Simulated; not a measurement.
## AlH5S (Al(H2S)H3): the energy, rung by rung

The species is AlH5S (7 atoms), meant as a singlet with charge 0. SMILES: `[H][Al]([H])([H])<-[SH2]`. Geometry: a GFN2-xTB relaxation, a rough one for these elements and not checked as a minimum.

```xyz
7

Al    0.1298   -0.2220   -1.0116
S     0.1518   -0.2519    1.4589
H     0.5126    1.0301    1.4853
H    -1.1455    0.0493    1.4764
H     1.6822   -0.1872   -1.1886
H    -0.6661    1.1393   -1.0463
H    -0.6648   -1.5576   -1.1741
```

Each level gives the energy change with the Al1–H5 bond stretched from 1.563 to 2.344 Å (eV). The values are calculated.

| level | kind | program | value (eV) | less FCI/STO-3G | CPU time (all runs) |
| --- | --- | --- | --- | --- | --- |
| HF/STO-3G (restricted) | Hartree–Fock | unnamed code | 4.12 | +0.91 | 0.21 s |
| SVWN5/STO-3G (restricted) | LDA | unnamed code | 3.11 | -0.10 | 1.5 s |
| BLYP/STO-3G (restricted) | GGA | unnamed code | 2.92 | -0.29 | 2.5 s |
| PBE/STO-3G (restricted) | GGA | unnamed code | 2.99 | -0.22 | 2.5 s |
| BHLYP/STO-3G (restricted) | global hybrid | unnamed code | 3.62 | +0.41 | 2.3 s |
| wB97M-V/STO-3G (restricted) | range-separated hybrid | unnamed code | 3.43 | +0.22 | 42 s |
| BCCD(T)/STO-3G (restricted) | coupled cluster or CI | unnamed code | 3.22 | +0.01 | 0.34 s |
| CCSD/STO-3G (restricted) | coupled cluster or CI | unnamed code | 3.24 | +0.03 | 0.3 s |
| FCI/STO-3G | exact in the basis | unnamed code | 3.21 | 0.00 | 19 s |

FCI/STO-3G is exact within its basis and frozen core, so for wave-function methods in that basis the difference is their error; functionals converge differently with the basis, so for them it is only a difference. Spin-restricted single references rise too steeply as a bond breaks, Hartree–Fock most of all. The first shape isn't each level's own minimum. The values span 2.92 to 4.12 eV. All rows use very small basis sets, so even the best lies far from the true value. CPU times are rough (shared hosts): they show what a rung costs within a factor of a few.

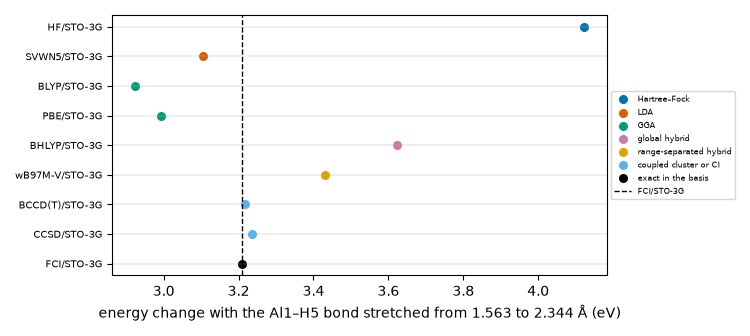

The values of the table, level by level.
